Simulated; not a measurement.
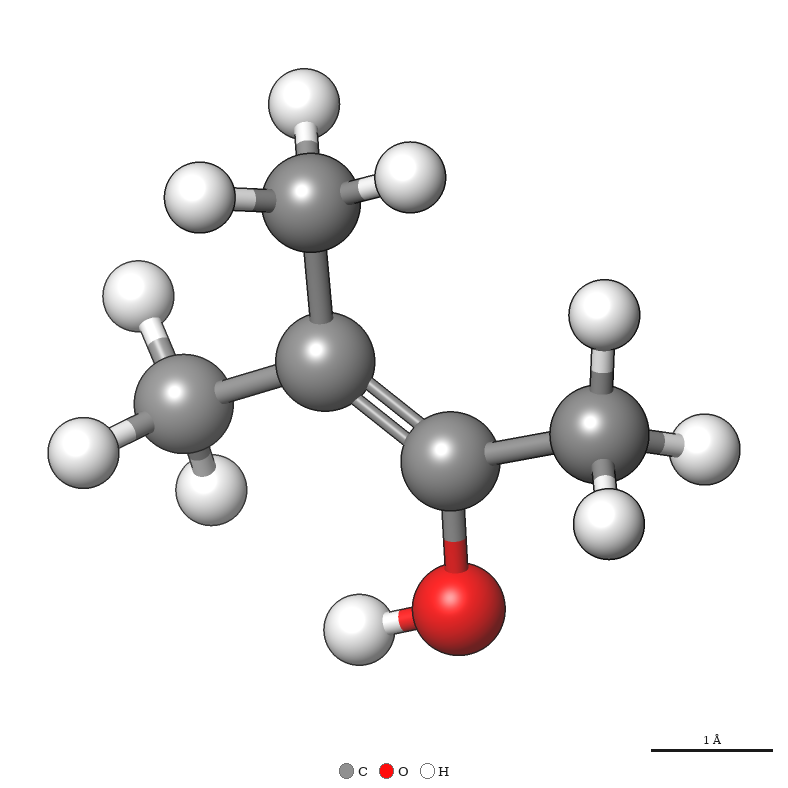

The picture shows the input geometry.

Input:

```yaml
crystal:
  periodic: [false, false, false]
  atoms:
    - {symbol: C, position_ang: [-0.157679, -0.458877, 1.809476]}
    - {symbol: C, position_ang: [0.168451, -0.196141, 0.367581]}
    - {symbol: C, position_ang: [1.458969, -0.798669, -0.089887]}
    - {symbol: C, position_ang: [-0.655765, 0.496002, -0.428427]}
    - {symbol: C, position_ang: [-0.451754, 0.857290, -1.857148]}
    - {symbol: O, position_ang: [-1.857497, 0.994980, -0.007263]}
    - {symbol: H, position_ang: [-0.596322, -1.452821, 1.958768]}
    - {symbol: H, position_ang: [-0.838850, 0.273991, 2.253732]}
    - {symbol: H, position_ang: [0.753622, -0.424717, 2.413439]}
    - {symbol: H, position_ang: [1.470354, -1.877559, 0.105144]}
    - {symbol: H, position_ang: [2.307163, -0.375550, 0.460998]}
    - {symbol: H, position_ang: [1.649890, -0.660001, -1.152290]}
    - {symbol: H, position_ang: [0.519764, 0.551097, -2.234538]}
    - {symbol: H, position_ang: [-1.229838, 0.400646, -2.475667]}
    - {symbol: H, position_ang: [-0.544817, 1.940549, -1.975136]}
    - {symbol: H, position_ang: [-2.018590, 0.707279, 0.895618]}
basis:
  gaussian: {orbitals: "6-31G*"}
hamiltonian: {xc: {name: revPBE}, dispersion: d3bj}
md: {timestep: 0.5 fs, n_steps: 20, ensemble: nvt_nose_hoover, temperature: 1500, initial_velocities: maxwell_boltzmann, seed: 659}
```

It was started with:

```sh
dft run in.yaml --threads 2 --pin off --events-out ev --progress --plain --max-ram 32768MiB --backend cpu
```

Output (its end):

```
mean field -7391.40838401 eV, -271.6292480356 hartree, gradient 2.4e-5 eV, S^2 0.000000; 1 other end points of the search recorded, 0 dependent functions left out
the calculation of the forces begins
reference -7391.40841482 eV, -271.6292491679 hartree; 24, 24 occupied and 86, 86 virtual orbitals, 1410 factors
md step    20: t =    10.00 fs  T =   927.7 K  F+E_penalty+E_count = -7392.21840606 eV  E_kin = 1.678730 eV  conserved = -7390.54409175 eV  (52 SCF iters, 3 dispersion substeps)
Total energy: -7392.21843687 eV, -271.6590169295 hartree
Atom 0 at    -0.180380    -0.460869     1.917309 Å, force    -1.446649     1.551016    -1.672975 eV/Å
Atom 1 at     0.199036    -0.296259     0.394679 Å, force    -0.202344     1.168136    -0.800863 eV/Å
Atom 2 at     1.639285    -0.872907    -0.180741 Å, force    -3.599672     0.567521    -0.062457 eV/Å
Atom 3 at    -0.677275     0.491567    -0.412925 Å, force    -0.122441    -1.191864     1.426693 eV/Å
Atom 4 at    -0.478188     0.873118    -1.882544 Å, force    -0.568137     0.053537     0.974603 eV/Å
Atom 5 at    -1.961994     1.077655    -0.033639 Å, force     1.263517    -0.363428    -0.814710 eV/Å
Atom 6 at    -0.732646    -1.369802     2.154932 Å, force    -0.364182    -0.491153    -0.174611 eV/Å
Atom 7 at    -0.847580     0.429637     2.204902 Å, force     0.474827    -1.006001    -0.320694 eV/Å
Atom 8 at     0.583677    -0.403173     2.651367 Å, force     1.691884     0.023295     0.521811 eV/Å
Atom 9 at     1.711604    -1.942395     0.002587 Å, force    -0.144467    -0.554974    -0.154030 eV/Å
Atom 10 at     2.462284    -0.435972     0.289086 Å, force     1.556669     1.135740     1.523288 eV/Å
Atom 11 at     1.796795    -0.625516    -1.238679 Å, force    -0.418425    -0.323162    -0.202480 eV/Å
Atom 12 at     0.567462     0.869298    -2.076435 Å, force     1.307534    -0.534741    -0.573584 eV/Å
Atom 13 at    -1.053491     0.303332    -2.657248 Å, force     0.225181     0.203504     0.609294 eV/Å
Atom 14 at    -0.702791     1.938757    -1.943572 Å, force    -0.619270     0.368416    -0.240561 eV/Å
Atom 15 at    -2.325606     0.972080     0.874467 Å, force     0.965974    -0.605842    -0.038722 eV/Å
Dipole moment:     0.090099    -0.058981     0.176061 e Å
```

Self-consistency was reached.

Cost: the run behind this (16 atoms in its input) took 40 s on 2 threads of AMD EPYC 7R13. The host was shared with other jobs. The program was a development build.
